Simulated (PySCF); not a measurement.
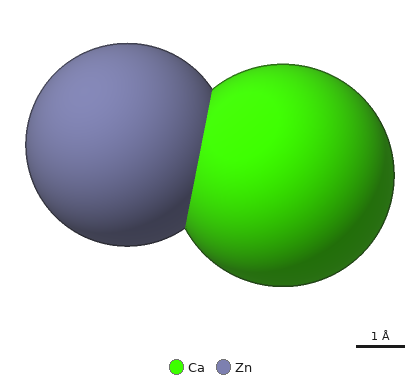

A diatomic species, drawn at its LDA/3-21G bond length. Charge 0, singlet. Program: PySCF 2.14.0; non-relativistic.

Give the equilibrium distance, the harmonic wavenumber and the dissociation energy to ground-configuration atoms with LC-wPBE/3-21G; LDA/3-21G; PBE/3-21G; PBE0/3-21G; r2SCAN/3-21G; r2SCAN0/3-21G; revPBE/3-21G.

The species is CaZn.

```
        level  r_e (Å)  ω_e (cm⁻¹)  D_e (eV)
LC-wPBE/3-21G    3.805          63      0.12
    LDA/3-21G    3.347         116      0.44
    PBE/3-21G    3.459         105      0.33
   PBE0/3-21G    3.648          80      0.19
 r2SCAN/3-21G    3.531          97      0.27
r2SCAN0/3-21G    3.679          79      0.18
 revPBE/3-21G    3.524          97      0.25
```
